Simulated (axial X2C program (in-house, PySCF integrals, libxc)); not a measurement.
## Relativistic diatomic calculation for FrI⁺

- system: FrI⁺, single determinant with Ω = 3/2.
- method: HF, two-component X2C with atomic mean-field Coulomb and Gaunt terms, Fr dyall-v2z, I dyall-v2z (cores contracted) (axial X2C program (in-house, PySCF integrals, libxc))

### The input
```
{"zs": [87, 53], "q": 1, "bas": ["dyall-v2z", "dyall-v2z"], "levels": ["PBE0", "HF", "BHandHLYP", "BP86"], "cc": false, "r0": 3.56, "npts": 10, "nst": 2, "ntry": 6}
```

The line is the task of a batch: nuclear charges, charge, bases, the levels to run, a first guess of the distance and further settings. This report covers HF with spin-orbit coupling. The log is that of the reference distance 4.073 Å.

Hardware: 1 thread of Arm Neoverse N1, 90 GiB of memory available, shared host.

Launched within a batch (the task file carries these settings):
```bash
python <driver script> task.json out
```

### Log
```
two-component X2C + atomic mean field  HF
basis functions 214  fitting functions 1212  grid points 5811
iter        total energy     max residual
   1     -31383.594432321     8.44e-01
   2     -31383.635394287     8.34e-03
   3     -31383.635842662     2.84e-03
   4     -31383.635883662     9.63e-04
   5     -31383.635889516     1.18e-04
   6     -31383.635890054     6.14e-05
   7     -31383.635890121     1.83e-05
   8     -31383.635890134     5.88e-06
   9     -31383.635890135     1.14e-06
converged
one-electron -43961.70348859  Coulomb 12620.79924597  exact exchange -612.50712306  xc functional 0.00000000  nuclear repulsion 599.07589481  atomic mean-field constant -29.30041926
```

### The points of the curve

```
R (Å)    E (hartree)  dipole (D; origin at the first atom, positive when the second is positive)  highest filled (eV)  lowest empty (eV)
3.543  −31383.627395                                                                        1.59               −14.20              −5.29
3.706  −31383.631893                                                                        1.51               −14.05              −5.13
3.829  −31383.633929                                                                        1.45               −13.94              −5.01
3.951  −31383.635183                                                                        1.38               −13.84              −4.90
4.073  −31383.635890                                                                        1.32               −13.73              −4.79
4.216  −31383.636250                                                                        1.24               −13.61              −4.67
4.358  −31383.636286                                                                        1.16               −13.50              −4.56
4.541  −31383.636060                                                                        1.05               −13.36              −4.42
4.765  −31383.635584                                                                        0.94               −13.20              −4.27
5.091  −31383.634796                                                                        0.78               −12.99              −4.06
```

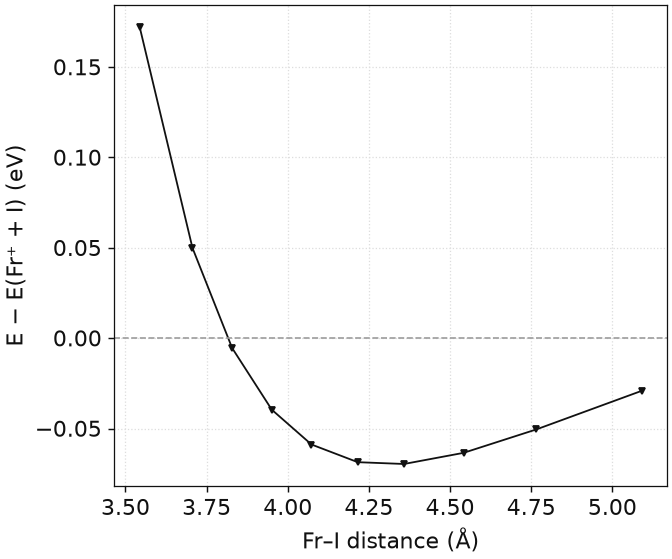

**Figure 1.** Energy at 10 bond lengths, for one set of occupations held fixed; the line joins the points. A polynomial of degree 6 through 9 points gives rₑ = 4.306 Å, ωₑ = 32.31 cm⁻¹, ωₑxₑ = 0.29 cm⁻¹ and Bₑ = 0.01124 cm⁻¹. The minimum lies 0.07 eV below Fr⁺ + I, each computed as one determinant at the same level.

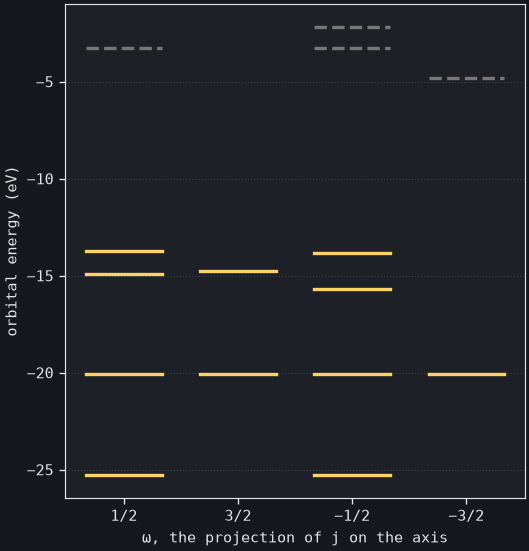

**Figure 2.** Orbital energies near the frontier at 4.07 Å, filled (solid) and empty (dashed). The highest filled spinor (1/2; 98 % I p) lies at −13.73 eV, the lowest empty one (−3/2; 96 % I p, 3 % Fr p) at −4.79 eV.

### Results in brief

```
                 quantity                 value
                  outcome             converged
           bond length rₑ               4.306 Å
                       ωₑ            32.31 cm⁻¹
    energy at the minimum  −31383.63630 hartree
depth below the fragments               0.07 eV
                wall time                  16 s
              peak memory              0.49 GiB
```

### Remarks

Hartree–Fock lacks correlation, so it usually binds too weakly.
